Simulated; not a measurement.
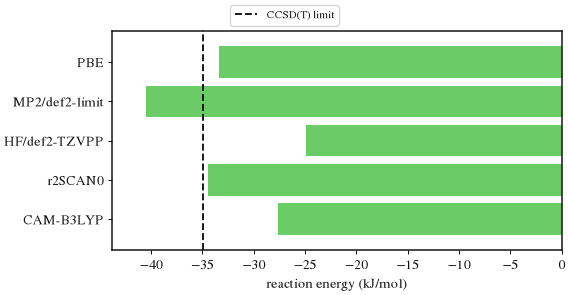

Electronic reaction energy of C₃H₇ClO (COC(C)Cl) + CH₃AlFNS (F[C]1(S)[NH][AlH]1) → C₂H₅AlFNS (CS[C]1(F)[NH][AlH]1) + C₂H₅ClO (CC(O)Cl) (SMILES in brackets) at several levels (functionals in def2-TZVPP unless a basis is named), isolated molecules at PBE0-D4 triple-zeta geometries, minima by their frequencies, no zero-point or thermal terms. The line is frozen-core CCSD(T) at the basis limit (MP2 extrapolated from triple and quadruple zeta, plus CCSD(T) less MP2 in a smaller set).

Q: What do zero-point energy and temperature add?

A: Zero-point change 3.4 kJ/mol; at 298.15 K and 1 bar the CCSD(T) limit plus thermal terms gives an enthalpy of reaction of −31.1 and a free energy of −32.7 kJ/mol (harmonic PBE0-D4 modes, ideal gas).

Q: Which level comes closest to the line (CCSD(T) limit), and which misses most?

A: Closest r2SCAN0 (−34.4 kJ/mol), against −35.0 kJ/mol; farthest HF/def2-TZVPP (−24.9 kJ/mol).

Note: one conformer of each flexible molecule.
